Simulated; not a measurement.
**CO (singlet): inputs that go wrong at distance O1–C2 = 3.069 Å**

2 inputs are run for CO (singlet) as typed; the log has to tell whether the result can be used and what must change.

Program: an electronic-structure code, Gaussian basis. Level of theory: the settings change from run to run. These are calculated values, not measurements.

22 further runs of the same task are left out: 15 that didn't finish, 7 set aside as unsound or not needed.

### 1 The geometry

The geometry derives from a PBE0/def2-TZVP stationary point (not a proven minimum). One bond is set to the value named and the two fragments are kept rigid.

2 atoms, charge 0, spin multiplicity 1.

Atoms are counted from 1 here; the program's logs count them from 0.

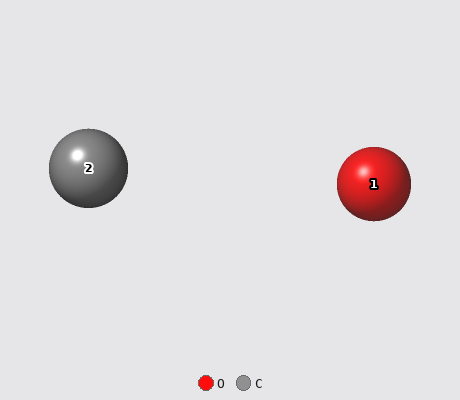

The structure; oxygen red, carbon grey; atoms are numbered from 1 in the order of the file.

### 2 Attempt 1

Input file in.yaml:

```yaml
crystal:
  periodic: [false, false, false]
  atoms:
    - {symbol: O, position_ang: [0.000000, 0.000000, 0.000000]}
    - {symbol: C, position_ang: [0.000000, 0.000000, 3.069000]}
basis:
  gaussian: {orbitals: 6-31G}
correlation: {active_space: {window: {electrons: 4, orbitals: 6}}}
nroots: 3
```

Command:

```sh
$ dft run in.yaml --threads 1 --pin off --events-out ev --progress --plain --max-ram 2393MiB
```

The log of the run:

```text
Error: YAML parse error: error: line 9 column 1: unknown field `nroots`, expected one of crystal, accuracy, basis, kpoints, hamiltonian, magnetization, projection, total_charge, correlation, batch, efield, external_charges, scf, relax, neb, saddle, md, ramp, phonons, dielectric, real_time, elastic, magnetic_configurations, gw, evaluate, workflow, output, checkpoint, execution
 --> <input>:9:1
  |
7 |   gaussian: {orbitals: 6-31G}
8 | correlation: {active_space: {window: {electrons: 4, orbitals: 6}}…
9 | nroots: 3
  | ^ unknown field `nroots`, expected one of crystal, accuracy, basis, kpoints, hamiltonian, magnetization, projection, total_charge, correlation, batch, efield, external_charges, scf, relax, neb, saddle, md, ramp, phonons, dielectric, real_time, elastic, magnetic_configurations, gw, evaluate, workflow, output, checkpoint, execution
```

It took 0.03 s on 1 thread of Arm Neoverse V2, shared host.

**Diagnosis.** The run was refused. The input holds a key that the program doesn't read here. Cure: remove it or spell it as the reference does.

### 3 Attempt 2

Input file in.yaml:

```yaml
crystal:
  periodic: [false, false, false]
  atoms:
    - {symbol: O, position_ang: [0.000000, 0.000000, 0.000000]}
    - {symbol: C, position_ang: [0.000000, 0.000000, 3.069000]}
basis:
  gaussian: {orbitals: 6-31G}
magnetization: {spin_polarized: false}
hamiltonian: {pseudopotentials: {relativity: none}}
correlation: {method: mp4, electrons: valence}
```

Same command.

The log of the run:

```text
Error: YAML parse error: error: line 10 column 23: unknown variant `mp4`, expected one of mp2, rpa, ccsd, ccsd_t, bccd, bccd_t, ccsdt, ccsdt_q, ccsdt_q_b, ccsdtq, fci, sc_nevpt2, fic_nevpt4_sd, fic_mrcisd_q, fic_mrcisd_q_relaxed
  --> <input>:10:23
   |
 8 | magnetization: {spin_polarized: false}
 9 | hamiltonian: {pseudopotentials: {relativity: none}}
10 | correlation: {method: mp4, electrons: valence}
   |                       ^ unknown variant `mp4`, expected one of mp2, rpa, ccsd, ccsd_t, bccd, bccd_t, ccsdt, ccsdt_q, ccsdt_q_b, ccsdtq, fci, sc_nevpt2, fic_nevpt4_sd, fic_mrcisd_q, fic_mrcisd_q_relaxed
```

Wall time 0.03 s (1 thread of Arm Neoverse V2, shared host).

**Diagnosis.** The run was refused. The method's name isn't one that the program knows. To mend it, name one from the list in the message.

### 4 How the runs ended

| attempt | level | ended | cause | time |
| --- | --- | --- | --- | --- |
| 1 | CASSCF(4,6)/6-31G | refused | the input holds a key that the program doesn't read here | 0.03 s |
| 2 | 'mp4'/6-31G | refused | the method's name isn't one that the program knows | 0.03 s |

2 refused.
